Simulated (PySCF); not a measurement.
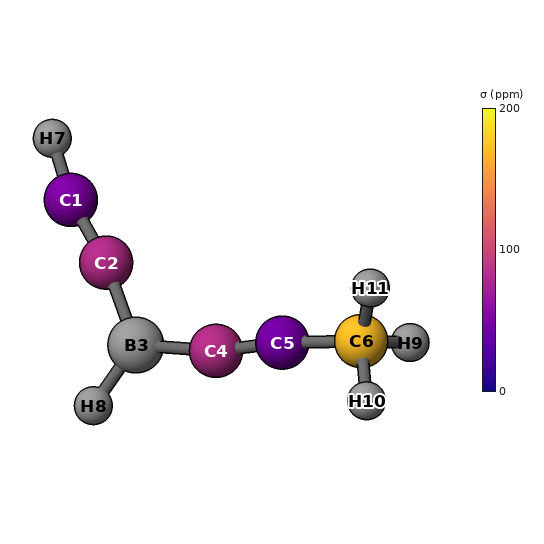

Atoms are coloured by their isotropic NMR shieldings (C only, the others grey). Geometry: a frame of a GFN2-xTB molecular-dynamics simulation, not a minimum. Level of theory: GIAO PBE0/pcSseg-1 NMR shielding, non-relativistic, gas phase (PySCF 2.14.0).

Give the isotropic NMR shieldings of the C atoms atom by atom.

| atom | σ (ppm) |
| --- | --- |
| C1 | 51.9 |
| C2 | 84.0 |
| C4 | 84.9 |
| C5 | 47.4 |
| C6 | 172.9 |

Cost: the PBE0/pcSseg-1 NMR shielding run behind this (11 atoms in its input) took 23 s of wall time on one thread (processor not recorded).
